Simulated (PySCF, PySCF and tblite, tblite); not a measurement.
# C6H10O: a path driven as ring inversion, and NMR exchange, part 2 of 4

PySCF and tblite. Atoms count from 0. The steps go on from the part before.

## Step 11: Saddle search, leg 4

Job settings and geometry (Å):

```
{"job": {"xc": "GFN2-xTB", "basis": "xTB", "kind": "saddle"}, "charge": 0, "multiplicity": 1}
O     -0.250190    -2.561065     0.949178
C     -0.128213    -1.468639     0.447646
C     -1.356857    -0.673399     0.060711
C     -1.191427     0.823812    -0.236221
C      0.184306     1.353968     0.149498
C      1.247756     0.471055    -0.489846
C      1.243936    -0.888022     0.194351
H     -1.762992    -1.184312    -0.817496
H     -2.084709    -0.833546     0.859351
H     -1.963237     1.384815     0.293243
H     -1.338257     1.001979    -1.303648
H      0.284302     2.385847    -0.191065
H      0.304563     1.342996     1.234790
H      1.031073     0.359138    -1.554357
H      2.236918     0.923072    -0.397152
H      1.725096    -0.813323     1.174648
H      1.817933    -1.624377    -0.373630
```

Output:

```text
step      E/eV     max force
  0    -598.99023   0.0120
  1    -598.98950   0.1481
  2    -598.98985   0.0401
  3    -598.99010   0.0086
  4    -598.98993   0.0136
  5    -598.98979   0.0210
  6    -598.98969   0.0168
  7    -598.98961   0.0334
  8    -598.98962   0.0319
  9    -598.98963   0.0022
lowest wavenumbers (cm-1): -103.6 68.1 296.4 398.3 422.0 467.5
```

Point group C1; 1 imaginary mode, 104i cm⁻¹, carried by C2, H7, H8, O0. Steps downhill from it reached both ends.

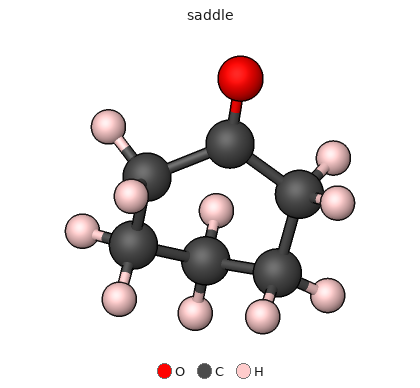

The saddle point.

## Step 12: Shieldings, start: PBE/pcSseg-1

Job settings and geometry (Å):

```
{"job": {"kind": "nmr", "xc": "PBE", "basis": "pcSseg-1", "pop": false}, "charge": 0, "multiplicity": 1}
O     -0.443232    -2.288548     1.331221
C     -0.278086    -1.419463     0.513626
C     -1.404348    -0.573943    -0.034019
C     -1.091661     0.914531     0.140471
C      0.245896     1.262322    -0.502762
C      1.359897     0.426506     0.116991
C      1.075644    -1.067563    -0.058127
H     -1.512402    -0.799364    -1.097958
H     -2.334038    -0.837428     0.472546
H     -1.054535     1.149838     1.206417
H     -1.892449     1.508142    -0.304996
H      0.197596     1.070613    -1.577346
H      0.458700     2.323732    -0.361441
H      2.318358     0.670276    -0.345597
H      1.435339     0.654044     1.182610
H      1.843118    -1.668796     0.431582
H      1.069205    -1.312870    -1.123125
```

Output:

```text
coarse grid: 13808 points
cycle   1  E = -309.1970899356  dE =  7.415e-01  |g| = 9.226e-01  |ddm| = 3.673e+00
cycle   2  E = -308.4253168547  dE =  7.718e-01  |g| = 2.095e+00  |ddm| = 4.072e+00
cycle   3  E = -309.3367601453  dE = -9.114e-01  |g| = 4.391e-01  |ddm| = 3.534e+00
cycle   4  E = -309.3790900773  dE = -4.233e-02  |g| = 1.046e-01  |ddm| = 4.325e-01
cycle   5  E = -309.3814610552  dE = -2.371e-03  |g| = 2.734e-02  |ddm| = 1.085e-01
cycle   6  E = -309.3816163205  dE = -1.553e-04  |g| = 9.094e-03  |ddm| = 3.405e-02
cycle   7  E = -309.3816362381  dE = -1.992e-05  |g| = 1.871e-03  |ddm| = 1.068e-02
cycle   8  E = -309.3816370545  dE = -8.164e-07  |g| = 2.371e-04  |ddm| = 1.766e-03
final grid: 132176 points
cycle   9  E = -309.4561293813  dE = -3.799e-06  |g| = 2.151e-02  |ddm| = 4.153e-02
cycle  10  E = -309.4555453684  dE =  5.840e-04  |g| = 5.799e-02  |ddm| = 5.948e-02
cycle  11  E = -309.4562164692  dE = -6.711e-04  |g| = 7.231e-03  |ddm| = 4.849e-02
cycle  12  E = -309.4562277396  dE = -1.127e-05  |g| = 8.238e-04  |ddm| = 6.375e-03
cycle  13  E = -309.4562279021  dE = -1.626e-07  |g| = 1.577e-04  |ddm| = 1.137e-03
cycle  14  E = -309.4562279075  dE = -5.338e-09  |g| = 5.156e-05  |ddm| = 1.660e-04
cycle  15  E = -309.4562279081  dE = -6.341e-10  |g| = 1.157e-05  |ddm| = 6.941e-05
converged SCF energy = -309.4562279081

GIAO shielding tensors (ppm)
atom      isotropic    diamagn.    paramagn.     s11        s22        s33       span
  0 O     -336.066     396.915    -732.981   -906.445   -391.900    290.146   1196.591
  1 C      -29.389     247.572    -276.961   -106.981    -81.646    100.459    207.440
  2 C      134.888     251.696    -116.809    121.130    126.466    157.067     35.937
  3 C      147.330     247.530    -100.200    133.563    145.056    163.371     29.808
  4 C      150.422     247.727     -97.305    144.604    150.499    156.162     11.558
  5 C      147.325     247.533    -100.208    133.563    145.058    163.355     29.792
  6 C      134.896     251.695    -116.800    121.151    126.484    157.051     35.900
  7 H       29.243      30.673      -1.430     26.814     27.808     33.107      6.294
  8 H       29.364      30.097      -0.733     25.871     27.980     34.241      8.370
  9 H       29.913      30.869      -0.957     26.125     28.684     34.930      8.805
 10 H       29.352      29.501      -0.149     24.515     27.839     35.701     11.186
 11 H       30.062      31.074      -1.013     26.506     28.778     34.901      8.395
 12 H       29.701      29.633       0.068     25.613     27.807     35.682     10.069
 13 H       29.351      29.504      -0.153     24.515     27.840     35.700     11.185
 14 H       29.913      30.870      -0.957     26.125     28.684     34.930      8.805
 15 H       29.365      30.097      -0.732     25.871     27.980     34.243      8.371
 16 H       29.243      30.675      -1.432     26.813     27.809     33.108      6.295
```

Wall time 31 s (1 thread of Arm Neoverse V1, shared host); peak memory 0.59 GiB.

This run: HOMO -5.36 eV, LUMO -1.50 eV; dipole 3.08 D.

## Step 13: Shieldings, saddle of leg 4: PBE/pcSseg-1

Job settings and geometry (Å):

```
{"job": {"kind": "nmr", "xc": "PBE", "basis": "pcSseg-1", "pop": false}, "charge": 0, "multiplicity": 1}
O     -0.249468    -2.492503     1.083637
C     -0.129253    -1.443859     0.495623
C     -1.355273    -0.677102     0.049662
C     -1.193002     0.821779    -0.242784
C      0.178595     1.348036     0.162154
C      1.246542     0.476983    -0.486350
C      1.242293    -0.895393     0.173560
H     -1.705841    -1.197006    -0.847066
H     -2.118473    -0.846393     0.812245
H     -1.971303     1.380302     0.279443
H     -1.326957     1.003216    -1.311408
H      0.280355     2.386029    -0.158511
H      0.290395     1.316028     1.247979
H      1.034853     0.385945    -1.553869
H      2.234518     0.928790    -0.381293
H      1.785909    -0.859192     1.122315
H      1.756109    -1.635661    -0.445336
```

Output:

```text
coarse grid: 13808 points
cycle   1  E = -309.1829247322  dE =  7.493e-01  |g| = 9.443e-01  |ddm| = 3.705e+00
cycle   2  E = -308.3407526746  dE =  8.422e-01  |g| = 2.167e+00  |ddm| = 4.144e+00
cycle   3  E = -309.3275229900  dE = -9.868e-01  |g| = 4.534e-01  |ddm| = 3.607e+00
cycle   4  E = -309.3728265577  dE = -4.530e-02  |g| = 1.066e-01  |ddm| = 4.655e-01
cycle   5  E = -309.3753380258  dE = -2.511e-03  |g| = 2.732e-02  |ddm| = 1.185e-01
cycle   6  E = -309.3754944817  dE = -1.565e-04  |g| = 8.730e-03  |ddm| = 3.561e-02
cycle   7  E = -309.3755126593  dE = -1.818e-05  |g| = 1.973e-03  |ddm| = 1.124e-02
cycle   8  E = -309.3755135787  dE = -9.194e-07  |g| = 2.663e-04  |ddm| = 1.966e-03
final grid: 132176 points
cycle   9  E = -309.4493797330  dE = -5.901e-06  |g| = 2.106e-02  |ddm| = 3.898e-02
cycle  10  E = -309.4488407508  dE =  5.390e-04  |g| = 5.570e-02  |ddm| = 6.055e-02
cycle  11  E = -309.4494617237  dE = -6.210e-04  |g| = 7.964e-03  |ddm| = 4.978e-02
cycle  12  E = -309.4494752022  dE = -1.348e-05  |g| = 8.066e-04  |ddm| = 6.766e-03
cycle  13  E = -309.4494753568  dE = -1.547e-07  |g| = 1.622e-04  |ddm| = 1.216e-03
cycle  14  E = -309.4494753626  dE = -5.774e-09  |g| = 4.927e-05  |ddm| = 1.677e-04
cycle  15  E = -309.4494753632  dE = -5.714e-10  |g| = 1.235e-05  |ddm| = 6.678e-05
converged SCF energy = -309.4494753632

GIAO shielding tensors (ppm)
atom      isotropic    diamagn.    paramagn.     s11        s22        s33       span
  0 O     -343.818     397.631    -741.448   -943.809   -421.910    334.265   1278.074
  1 C      -31.201     247.475    -278.676   -104.210    -83.657     94.263    198.473
  2 C      141.777     249.837    -108.059    125.840    133.686    165.806     39.966
  3 C      155.353     247.426     -92.073    147.684    151.031    167.343     19.659
  4 C      153.219     247.809     -94.590    145.642    153.823    160.192     14.550
  5 C      153.866     248.634     -94.767    143.747    151.349    166.502     22.755
  6 C      138.984     250.626    -111.642    129.046    132.046    155.861     26.816
  7 H       28.979      29.437      -0.458     25.192     28.288     33.458      8.265
  8 H       29.087      29.839      -0.752     24.432     28.966     33.862      9.430
  9 H       29.528      29.659      -0.130     24.471     28.065     36.050     11.579
 10 H       29.767      30.620      -0.853     25.654     28.747     34.901      9.247
 11 H       29.812      29.842      -0.030     25.693     27.887     35.855     10.161
 12 H       30.456      31.178      -0.722     26.735     28.670     35.964      9.228
 13 H       29.996      31.341      -1.345     26.837     28.459     34.691      7.854
 14 H       29.568      29.656      -0.087     24.843     27.871     35.991     11.148
 15 H       29.324      30.072      -0.749     25.434     28.699     33.838      8.404
 16 H       29.006      29.382      -0.376     25.092     28.098     33.828      8.737
```

It took 31 s on 1 thread of Arm Neoverse V1, shared host; peak memory 0.6 GiB.

Key values: HOMO -5.36 eV, LUMO -1.52 eV; dipole 2.93 D.

## Step 14: Single-point energy, saddle of leg 1: PBE/pcSseg-1

Job settings and geometry (Å):

```
{"job": {"kind": "sp", "xc": "PBE", "basis": "pcSseg-1", "pop": false}, "charge": 0, "multiplicity": 1}
O     -0.511838    -2.673545    -0.192866
C     -0.304384    -1.501207     0.013042
C     -1.450041    -0.516657     0.074617
C     -1.037593     0.939508     0.243464
C      0.197416     1.212367    -0.605126
C      1.385584     0.486895     0.014628
C      1.108011    -1.006884     0.238174
H     -2.011060    -0.644250    -0.855881
H     -2.116389    -0.836810     0.879864
H     -0.806679     1.150136     1.289882
H     -1.863956     1.588785    -0.051167
H      0.027010     0.857356    -1.623683
H      0.406030     2.282463    -0.649665
H      2.262376     0.601932    -0.624430
H      1.617034     0.963643     0.969580
H      1.344821    -1.280653     1.270777
H      1.753659    -1.623078    -0.391209
```

Output:

```text
coarse grid: 13808 points
cycle   1  E = -309.1839696525  dE =  7.501e-01  |g| = 9.442e-01  |ddm| = 3.706e+00
cycle   2  E = -308.3415252868  dE =  8.424e-01  |g| = 2.168e+00  |ddm| = 4.168e+00
cycle   3  E = -309.3285197556  dE = -9.870e-01  |g| = 4.534e-01  |ddm| = 3.630e+00
cycle   4  E = -309.3738138087  dE = -4.529e-02  |g| = 1.066e-01  |ddm| = 4.661e-01
cycle   5  E = -309.3763228047  dE = -2.509e-03  |g| = 2.730e-02  |ddm| = 1.184e-01
cycle   6  E = -309.3764789528  dE = -1.561e-04  |g| = 8.723e-03  |ddm| = 3.563e-02
cycle   7  E = -309.3764970955  dE = -1.814e-05  |g| = 1.974e-03  |ddm| = 1.125e-02
cycle   8  E = -309.3764980158  dE = -9.204e-07  |g| = 2.652e-04  |ddm| = 1.968e-03
final grid: 132176 points
cycle   9  E = -309.4493775365  dE = -1.239e-05  |g| = 2.085e-02  |ddm| = 4.404e-02
cycle  10  E = -309.4488491207  dE =  5.284e-04  |g| = 5.517e-02  |ddm| = 5.975e-02
cycle  11  E = -309.4494577564  dE = -6.086e-04  |g| = 7.847e-03  |ddm| = 4.919e-02
cycle  12  E = -309.4494708560  dE = -1.310e-05  |g| = 8.049e-04  |ddm| = 6.706e-03
cycle  13  E = -309.4494710110  dE = -1.550e-07  |g| = 1.633e-04  |ddm| = 1.234e-03
cycle  14  E = -309.4494710168  dE = -5.852e-09  |g| = 5.069e-05  |ddm| = 1.719e-04
cycle  15  E = -309.4494710174  dE = -6.032e-10  |g| = 1.232e-05  |ddm| = 6.557e-05
converged SCF energy = -309.4494710174
```

Run time: 22 s. Hardware: 1 thread of Arm Neoverse V1, shared host; peak memory 0.47 GiB.

In short: HOMO -5.36 eV, LUMO -1.52 eV; dipole 2.93 D.

Single-point energy, minimum 1: PBE/pcSseg-1:

Job settings and geometry (Å):

```
{"job": {"kind": "sp", "xc": "PBE", "basis": "pcSseg-1", "pop": false}, "charge": 0, "multiplicity": 1}
O     -0.312207    -2.579641    -0.637558
C     -0.237547    -1.490021    -0.127787
C     -1.429599    -0.569368     0.011908
C     -1.021587     0.866472     0.327384
C      0.166832     1.243559    -0.551565
C      1.405437     0.425909    -0.166501
C      1.036256    -0.931086     0.454868
H     -2.001446    -0.615169    -0.917813
H     -2.071794    -0.977618     0.797025
H     -0.747289     0.967855     1.379005
H     -1.861628     1.537208     0.139464
H     -0.099023     1.044576    -1.592088
H      0.384017     2.308902    -0.463906
H      2.019456     0.260771    -1.052563
H      2.011591     0.981283     0.551643
H      0.862032    -0.806899     1.526421
H      1.846542    -1.648306     0.321946
```

Output:

```text
coarse grid: 13808 points
cycle   1  E = -309.1894717010  dE =  7.444e-01  |g| = 9.287e-01  |ddm| = 3.717e+00
cycle   2  E = -308.3834894793  dE =  8.060e-01  |g| = 2.127e+00  |ddm| = 4.308e+00
cycle   3  E = -309.3295602171  dE = -9.461e-01  |g| = 4.468e-01  |ddm| = 3.782e+00
cycle   4  E = -309.3733633101  dE = -4.380e-02  |g| = 1.076e-01  |ddm| = 4.533e-01
cycle   5  E = -309.3758878077  dE = -2.524e-03  |g| = 2.734e-02  |ddm| = 1.153e-01
cycle   6  E = -309.3760433943  dE = -1.556e-04  |g| = 8.913e-03  |ddm| = 3.471e-02
cycle   7  E = -309.3760622587  dE = -1.886e-05  |g| = 2.027e-03  |ddm| = 1.062e-02
cycle   8  E = -309.3760632173  dE = -9.586e-07  |g| = 3.213e-04  |ddm| = 2.008e-03
final grid: 132176 points
cycle   9  E = -309.4500055584  dE = -4.053e-06  |g| = 2.230e-02  |ddm| = 4.844e-02
cycle  10  E = -309.4493804929  dE =  6.251e-04  |g| = 6.000e-02  |ddm| = 6.343e-02
cycle  11  E = -309.4500988073  dE = -7.183e-04  |g| = 7.714e-03  |ddm| = 5.204e-02
cycle  12  E = -309.4501116311  dE = -1.282e-05  |g| = 8.140e-04  |ddm| = 6.925e-03
cycle  13  E = -309.4501117889  dE = -1.578e-07  |g| = 1.651e-04  |ddm| = 1.228e-03
cycle  14  E = -309.4501117948  dE = -5.907e-09  |g| = 5.464e-05  |ddm| = 1.827e-04
cycle  15  E = -309.4501117955  dE = -7.068e-10  |g| = 1.281e-05  |ddm| = 7.068e-05
converged SCF energy = -309.4501117955
```

Wall time 23 s (1 thread of Arm Neoverse V1, shared host); peak memory 0.48 GiB.

This run: HOMO -5.34 eV, LUMO -1.48 eV; dipole 3.03 D.

[end of part 2 of 4]
